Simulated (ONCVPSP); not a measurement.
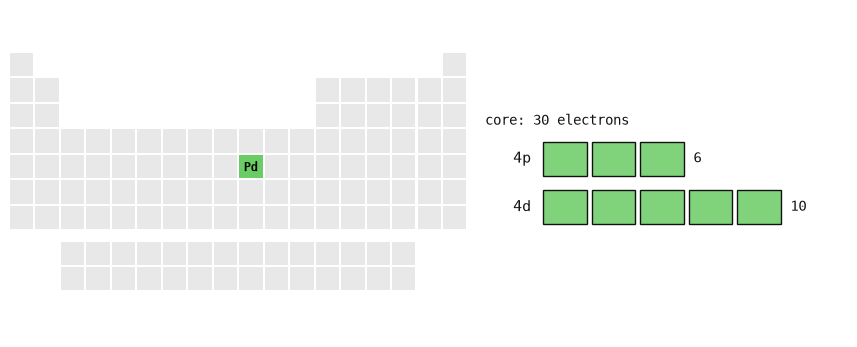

Fig. 1: Left, the place of palladium in the periodic table; right, the valence shells of the reference configuration: a box for each of the 2l + 1 orbitals, shaded by the share of the shell that is filled, with the electron count at the right.

## Pseudopotential generation for Pd

Palladium (Pd, Z = 46), core [Ar] 3d10 4s2, reference valence 4p6 4d10, valence charge 16. Level asked for: ONCV potential, PBE, scalar-relativistic, made with ONCVPSP 4.0.1.

**Input file**
```
# ATOM AND REFERENCE CONFIGURATION
# atsym  z   nc   nv     iexc    psfile
  Pd 46.00    7    2        4      upf
#
#   n    l    f
    1    0    2.00
    2    0    2.00
    2    1    6.00
    3    0    2.00
    3    1    6.00
    3    2   10.00
    4    0    2.00
    4    1    6.00
    4    2   10.00
#
# PSEUDOPOTENTIAL AND OPTIMIZATION
# lmax
    2
#
#   l,   rc,      ep,       ncon, nbas, qcut
    0    1.55    0.09    4    8    5.30
    1    1.75    0.00    3    6    6.10
    2    1.95    0.00    4    9    8.20
#
# LOCAL POTENTIAL
# lloc, lpopt,  rc(5),   dvloc0
    0    5    1.55    0.00
#
# VANDERBILT-KLEINMAN-BYLANDER PROJECTORs
# l, nproj, debl
    0    0    0.80
    1    1    3.10
    2    2    3.60
#
# MODEL CORE CHARGE
# icmod, fcfact, rcfact
    3    1.75    1.25
#
# LOG DERIVATIVE ANALYSIS
# epsh1, epsh2, depsh
   -3.00    5.00    0.02
#
# OUTPUT GRID
# rlmax, drl
    6.00    0.01
#
# TEST CONFIGURATIONS
# ncnf
    4
# nvcnf
#   n    l    f
    2
    4    1    6.00
    4    2    9.00
#
    2
    4    1    6.00
    4    2    8.00
#
    2
    4    1    6.00
    4    2    7.00
#
    2
    4    1    6.00
    4    2    6.00
#
```

Run as:
```bash
oncvpsp.x < Pd.dat > Pd.out
```

**Output (extracts)**
```
ONCVPSP  (Optimized Norm-Conservinng Vanderbilt PSeudopotential)
scalar-relativistic version 4.0.1

#   n    l    f        energy (Ha)
    1    0    2.00    -8.8809807E+02
    2    0    2.00    -1.2966141E+02
    2    1    6.00    -1.1624568E+02
    3    0    2.00    -2.3374806E+01
    3    1    6.00    -1.8965080E+01
    3    2   10.00    -1.1962057E+01
    4    0    2.00    -3.1358850E+00
    4    1    6.00    -1.8815280E+00
    4    2   10.00    -1.4875187E-01

Reference configufation results
  iterations    33
  all-electron total energy (Ha)   -5.04589139D+03

Begin loop to  construct optimized pseudo wave functions
and semi-local pseudopoentials for all angular momenta

   Wellstate for l =  0  n =  5
     eigenvalue =   0.0900
     asymptotic potential =   0.5900
     half-point radius =  3.0235

Calculating optimized projector #   1

 for l=   0

    Fraction of norm inside rc  0.089190
    Optimizing pswf for qcut=   5.29 a_B^-1,  ecut=  14.01 Ha

optimize: ERROR ps0norm > uunorm, code will stop
```

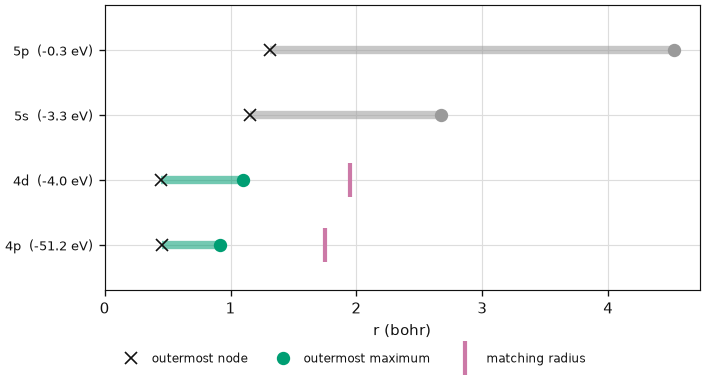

Fig. 2: Outer shells of the all-electron reference atom: each bar runs from the outermost node (or the nucleus) to the outermost maximum of u(r); the tick is the radius chosen for the pseudo-wave. Shells without a tick have no pseudo-wave of their own. Levels, nodes and maxima are from ld1.x, scalar-relativistic.

- Radii against the shells: 4p: 1.75 bohr, outside the maximum; 4d: 1.95 bohr, outside the maximum.

**Outcome**

- outcome: ended with an error
- hardware: 1 CPU thread, shared host

**What went wrong**

The generator stopped with the message “optimize: ERROR ps0norm > uunorm, code will stop”. In words: the continuity conditions at rc already need more norm inside rc than the all-electron wave has, so norm conservation cannot be met. It was at work on the s channel when it stopped.

The ONCVPSP run behind this lasted 0.27 s of wall time on one thread (processor not recorded).
